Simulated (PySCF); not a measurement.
# PBE/STO-6G run of CCl2 (dichloromethylene)

What is the vertical singlet–triplet gap of CCl2 (dichloromethylene) at PBE/STO-6G? 

The calculation is run with PySCF 2.14.0.

27 further runs of the same task are left out: 11 that didn't finish, 16 set aside as unsound or not needed.

**1. The system as given**

The species is CCl2 (3 atoms), meant as a singlet with charge 0. SMILES: `Cl[C]Cl`. Geometry: relaxed at PBE0-D4/def2-TZVP.

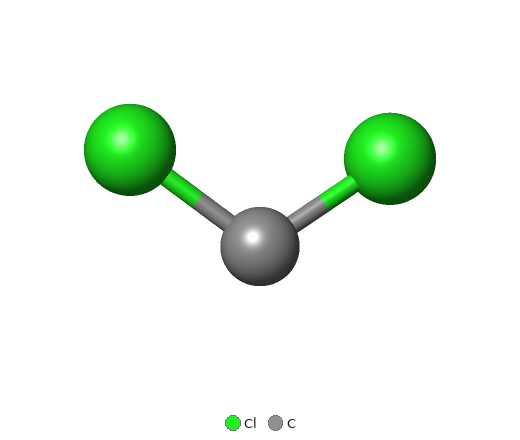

The structure, seen from a chosen angle (chlorine green, carbon grey).

**2. A single-point energy at PBE/STO-6G**

Contents of input.py:

```python
from pyscf import gto, dft

mol = gto.Mole()
mol.atom = '''
Cl     1.236700    -0.329300     0.644300
C     -0.231600    -0.585100    -0.189800
Cl    -1.005100     0.914500    -0.454500
'''
mol.verbose = 4
mol.max_memory = 1860
mol.basis = 'sto-6g'
mol.spin = 0
mol.build()

mf = dft.RKS(mol)
mf.xc = 'pbe'
mf.grids.level = 5
mf.conv_tol = 1e-10
mf.kernel()
if not mf.converged:
    mf = mf.newton().run(mf.mo_coeff, mf.mo_occ)

e_tot = mf.e_tot
print('E = %.10f Eh' % e_tot)
```

Run with:

```
$ OMP_NUM_THREADS=1 python input.py
```

The log of the run:

```text
PySCF version 2.14.0

[INPUT] num. atoms = 3
[INPUT] num. electrons = 40
[INPUT] charge = 0
[INPUT] spin (= nelec alpha-beta = 2S) = 0
[INPUT] symmetry False subgroup None
[INPUT] Mole.unit = angstrom
[INPUT] Symbol           X                Y                Z      unit          X                Y                Z       unit  Magmom
[INPUT]  1 Cl     1.236700000000  -0.329300000000   0.644300000000 AA    2.337024298250  -0.622286812819   1.217550542057 Bohr   0.0
[INPUT]  2 C     -0.231600000000  -0.585100000000  -0.189800000000 AA   -0.437660570449  -1.105678755483  -0.358670018442 Bohr   0.0
[INPUT]  3 Cl    -1.005100000000   0.914500000000  -0.454500000000 AA   -1.899363727800   1.728154540915  -0.858880523615 Bohr   0.0

nuclear repulsion = 118.034069087708
number of shells = 13
number of NR pGTOs = 138
number of NR cGTOs = 23
basis = sto-6g
ecp = {}

[... 54 lines left out ...]
converged SCF energy = -954.662387312055
E = -954.6623873121 Eh
```

Run time: 3.3 s. Hardware: 1 thread of AMD EPYC 7R43 (Zen 3), shared host; peak memory 0.2 GiB.

**3. The triplet, same level**

Contents of start.xyz:

```xyz
3

Cl     1.236700    -0.329300     0.644300
C     -0.231600    -0.585100    -0.189800
Cl    -1.005100     0.914500    -0.454500
```

Contents of job.py:

```python
from pyscf import gto, dft

mol = gto.Mole()
mol.atom = 'start.xyz'
mol.basis = 'sto-6g'
mol.verbose = 3
mol.charge = 0
mol.max_memory = 1860
mol.spin = 2
mol.build()

ks = dft.UKS(mol, xc='pbe')
ks.conv_tol = 1e-10
ks.grids.level = 5
ks.kernel()
if not ks.converged:
    ks = ks.newton().run(ks.mo_coeff, ks.mo_occ)

e_final = ks.e_tot
print('E = %.10f Eh' % e_final)
```

Run with:

```
$ OMP_NUM_THREADS=1 python job.py
```

The log of the run:

```text
WARN: HOMO -0.114705417650945 >= LUMO -0.239184344402127

WARN: HOMO -0.15180630354372 >= LUMO -0.160301215270341

WARN: HOMO -0.107112843994094 >= LUMO -0.115142127765551

WARN: HOMO -0.111096790206821 >= LUMO -0.115856769723924

WARN: HOMO -0.111852008101087 >= LUMO -0.115092381019737

WARN: HOMO -0.111922763051728 >= LUMO -0.115012056642883

WARN: HOMO -0.111924595863009 >= LUMO -0.115022656388064

WARN: HOMO -0.111923970138456 >= LUMO -0.115023243974787

WARN: HOMO -0.111923812572862 >= LUMO -0.115023177041475

converged SCF energy = -954.62789560451  <S^2> = 2.003439  2S+1 = 3.0022918
E = -954.6278956045 Eh
```

It took 5.4 s on 1 thread of AMD EPYC 7R43 (Zen 3), shared host; peak memory 0.22 GiB.

**4. Outcome**

At PBE/STO-6G:

```
                                        quantity          value
                           singlet: total energy  -954.66239 Eh
                          singlet: dipole moment         0.61 D
                            singlet: HOMO energy       -3.95 eV
                            singlet: LUMO energy       -2.25 eV
                          singlet: HOMO–LUMO gap        1.70 eV
                           triplet: total energy  -954.62790 Eh
                          triplet: dipole moment         0.51 D
     triplet: HOMO energy (highest over α and β)       -3.05 eV
                                   triplet: ⟨S²⟩          2.003
vertical energy of the triplet above the singlet       0.939 eV
```

In words: At this shape the triplet lies 0.94 eV (90.6 kJ/mol) above the singlet. In a minimal basis such a difference can be off by several eV, whatever the method.
